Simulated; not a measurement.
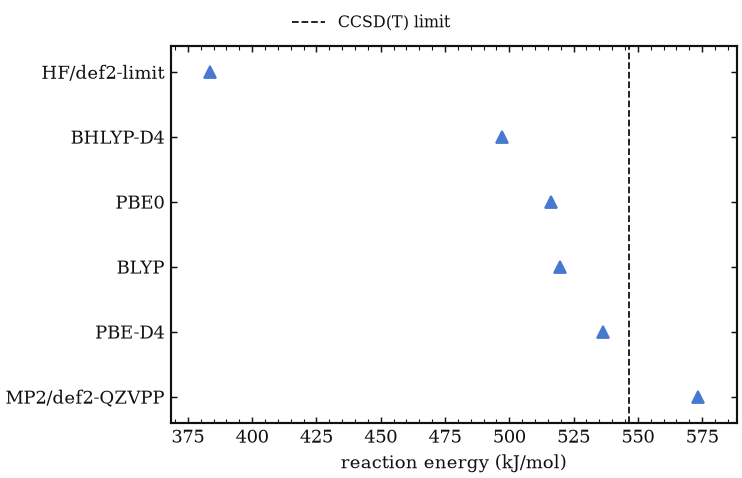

Electronic reaction energy of GeH₃SF ([F][GeH2][SH]) → F ([F]) [doublet] + GeH₃S ([SH][GeH2]) [doublet] (SMILES in brackets) at several levels (functionals in def2-TZVPP unless a basis is named), isolated molecules at PBE0-D4 triple-zeta geometries, minima by their frequencies, no zero-point or thermal terms. The line is frozen-core CCSD(T) at the basis limit (MP2 extrapolated from triple and quadruple zeta, plus CCSD(T) less MP2 in a smaller set). No dispersion term is added to PBE0 and BLYP. The distance of MP2/def2-QZVPP to the limit includes basis error. The limit lies 17.4 kJ/mol from CCSD(T)/def2-TZVPP, so the line itself is uncertain by a part of that.

### What do zero-point energy and temperature add?

Zero-point change −11.3 kJ/mol; at 298.15 K and 1 bar the CCSD(T) limit plus thermal terms gives an enthalpy of reaction of 539.1 and a free energy of 497.4 kJ/mol (harmonic PBE0-D4 modes, ideal gas).

### What range do the values span, the line included?

From 383.5 kJ/mol (HF/def2-limit) to 573.3 kJ/mol (MP2/def2-QZVPP).

Note: no scalar relativity up to krypton; outer-core shells are correlated without core-valence functions, which makes the correlated values less sure.
